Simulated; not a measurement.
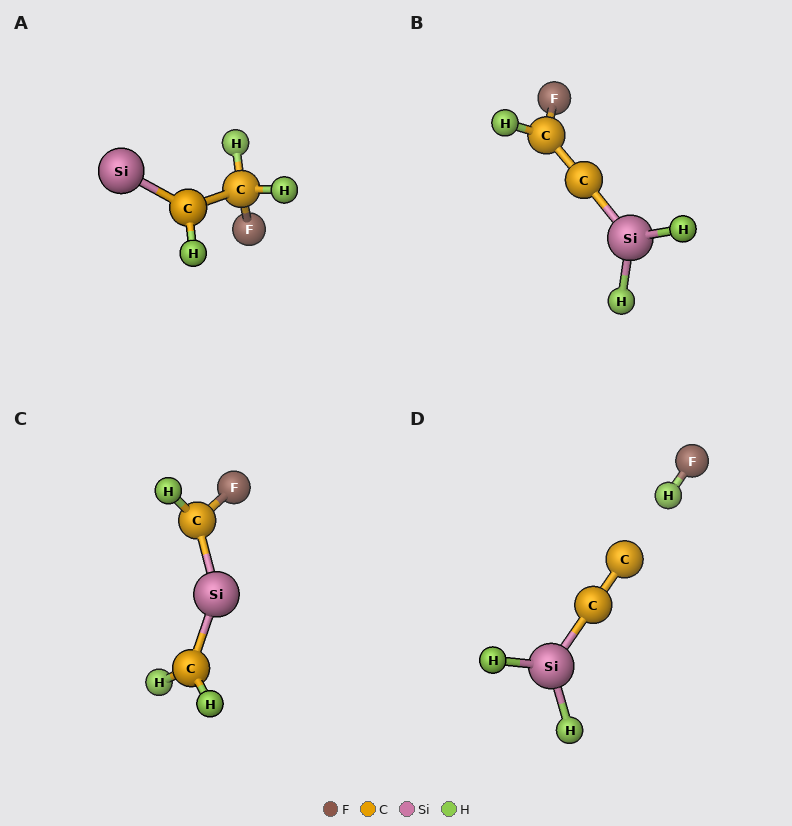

4 stationary structures of one formula. Geometries: PBE0-D4/def2-TZVP. Electronic energies: RHF-CCSD(T) (frozen core)/def2-TZVPP, without zero-point energy. No frequency run is at hand to confirm each as a minimum. Each is one conformer, not always the lowest.

> Which structure is the most stable?

A is lowest (C1); B lies 30.2 kJ/mol above it (Cs), C lies 133.8 kJ/mol above it (C1), D lies 174.8 kJ/mol above it.

Cost: 4 timed runs behind this (CCSD(T)/def2-TZVPP; inputs of 7 atoms) needed 29 to 33 s of wall time each, on 2 threads of AMD EPYC 7R13. The hosts were shared, and the program was a development build.
